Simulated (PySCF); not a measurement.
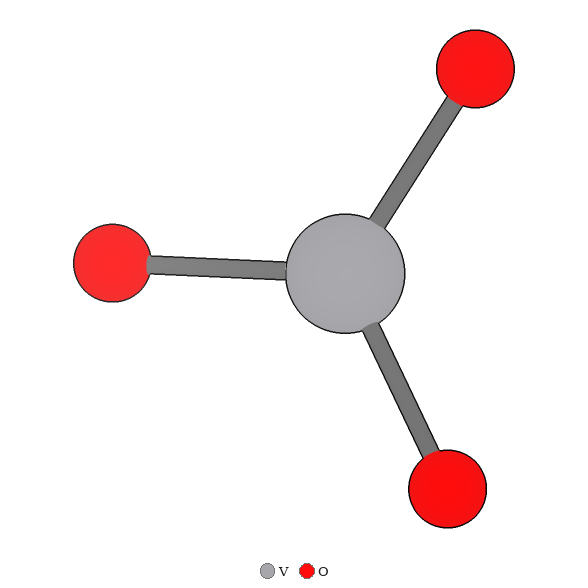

State: charge −1, singlet. The geometry was computed by an optimisation with PBE0/def2-SVPD. Level of theory: RKS-based PBE0, V def2-SVPD, O def2-SVPD; non-relativistic; density fitting (PySCF 2.14.0).

Predict the main results.

The species is VO3(-).
- HOMO energy (Kohn–Sham orbital): −2.55 eV
- mean static polarisability: 50.8 bohr³
- ideal-gas entropy at 298 K (rigid rotor, harmonic): 280.3 J/(mol K)
- harmonic zero-point energy: 22.3 kJ/mol

The search tried a few shapes and spins; others may lie lower.

The PySCF run behind this (4 atoms in its input) needed 14 s (wall time) on 4 threads (processor not recorded).
